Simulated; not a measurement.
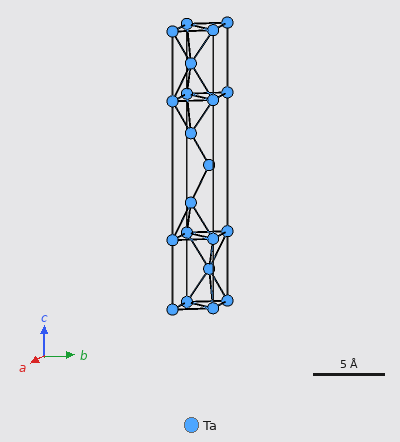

**Figure 1.** The structure (ball-and-stick view of the cell of the calculation, seen slightly off an axis).

Single-point calculation of Ta

- system: Ta (8 atoms in the cell)
- method: DFT, PBE, plane waves, PAW

The structure was built on a prototype by a generator; it need not be a known phase.

Input file:
```yaml
crystal:
  lattice:
    - [2.9296126329, 0.0, 0.0]
    - [-1.4648063165, 2.5371189634, 0.0]
    - [0.0, 0.0, 20.2152826517]
  atoms:
    - { symbol: Ta, position: [0.0, 0.0, 0.0007768386] }
    - { symbol: Ta, position: [0.3333333333, 0.6666666667, 0.1257385279] }
    - { symbol: Ta, position: [0.0, 0.0, 0.250458494] }
    - { symbol: Ta, position: [0.6666666667, 0.3333333333, 0.374541506] }
    - { symbol: Ta, position: [0.3333333333, 0.6666666667, 0.4992614721] }
    - { symbol: Ta, position: [0.6666666667, 0.3333333333, 0.6242231614] }
    - { symbol: Ta, position: [0.0, 0.0, 0.749641429] }
    - { symbol: Ta, position: [0.6666666667, 0.3333333333, 0.875358571] }
basis:
  ecutwfc: "30 meV"
kpoints:
  mp_grid: { grid: [18, 18, 3] }
hamiltonian:
  xc: pbe
scf:
  occupations: { method: gaussian, width: 0.1 }
  max_iter: 75
output:
  forces: true
  eigenvalues: true
  stress: true
```

Run on 1 thread of Intel Xeon @ 2.50GHz (Skylake/Cascade Lake), 189 GiB of memory available, shared host.

Run as:
```bash
dft run input.yaml --threads 1 --pin off --max-ram 2560MiB --backend cpu --events-out ev --progress --plain --runs-dir out
```

Output:
```
Error: inconsistent input (basis.ecutwfc, kpoints): the smallest per-k basis holds n_pw = 0 plane waves (k-point 1, counted from 0 among those solved) but the deck needs at least 53 band(s) per channel, and no run solves more bands than the smallest per-k basis has plane waves; raise basis.ecutwfc until the smallest per-k basis, which caps the automatic band count, holds at least 53 plane waves
```

What the run reported:

| quantity | value |
| --- | --- |
| outcome | refused by the program |
| space group (tolerance 0.01 Å) | P-3m1 (164) |

What went wrong:

This input holds a deliberate fault: a cutoff in the wrong unit (`basis.ecutwfc`). The program refused the input: “inconsistent input (basis.ecutwfc, kpoints): the smallest per-k basis holds n_pw = 0 plane waves (k-point 1, counted from 0 among those solved) but the deck needs at least 53 band(s) per channel, and no run solves more bands than the smallest per-k basis has plane waves …”

The run behind this (8 atoms in its input) lasted 0.18 s of wall time on one thread of Intel Xeon at 2.5 GHz (Skylake/Cascade Lake). The machine was shared, so the time is rough. The program was a development build.
